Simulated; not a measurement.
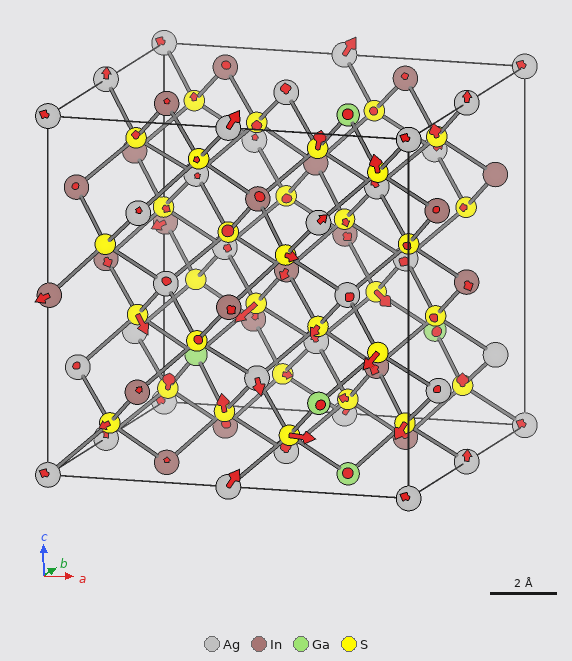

A relaxation of solid Ag16In13Ga3S32 (a generated structure, set up in P1). The starting structure is drawn; red arrows show the displacements, magnified 5 times.

The picture is a ball-and-stick view of the cell of the calculation, seen slightly off an axis.

All numbers below come from DFT, PBEsol, PAW, plane waves. (plane-wave cutoff 420 eV; k-point mesh 1 × 1 × 1; mesh shifted by (0.25, 0.25, 0.25); no spin polarisation; cell relaxed at fixed alpha, beta, gamma; force threshold 0.03 eV/Å; at most 80 steps)

Q: Describe the change and its energy.

A: The atom that moves furthest relative to the cell is an S atom (0.18 Å along [−2 −1 −2]). Largest moves by element: S 0.18 Å, Ag 0.15 Å, In 0.10 Å, Ga 0.09 Å. The drawn cell changes at constant volume: a 11.549 → 11.547 Å (0.0 %), b 11.549 → 11.535 Å (−0.1 %), c 11.169 → 11.186 Å (+0.2 %). Some distances before and after: Ga–S 2.470 → 2.300 Å, Ga–S 2.478 → 2.322 Å, Ga–S 2.450 → 2.294 Å, Ga–S 2.433 → 2.303 Å. Bond angles that change, for instance: S–Ag–S 113.2° → 122.9°, Ag–S–Ag 106.9° → 98.7°, S–Ag–S 111.7° → 119.8°. The space group stays P1 (No. 1). After 5 geometry steps the energy has fallen by 1.419 eV per cell of the calculation. The largest force component goes from 1.2 to 0.0085 eV/Å. Pressure: 0.53 GPa at the start and 0.01 GPa at the end.

Cost: the run behind this (64 atoms in its input) needed 7.2 s on one NVIDIA GB200 GPU, with 8 threads of Arm Neoverse V2. Launch command: `dft run in.yaml --threads 8 --pin off --max-ram 118750MiB --runs-dir r --events-out ev --progress --plain --backend cuda --devices 0, --max-vram 170GiB`. The host was shared, and the program was a development build.
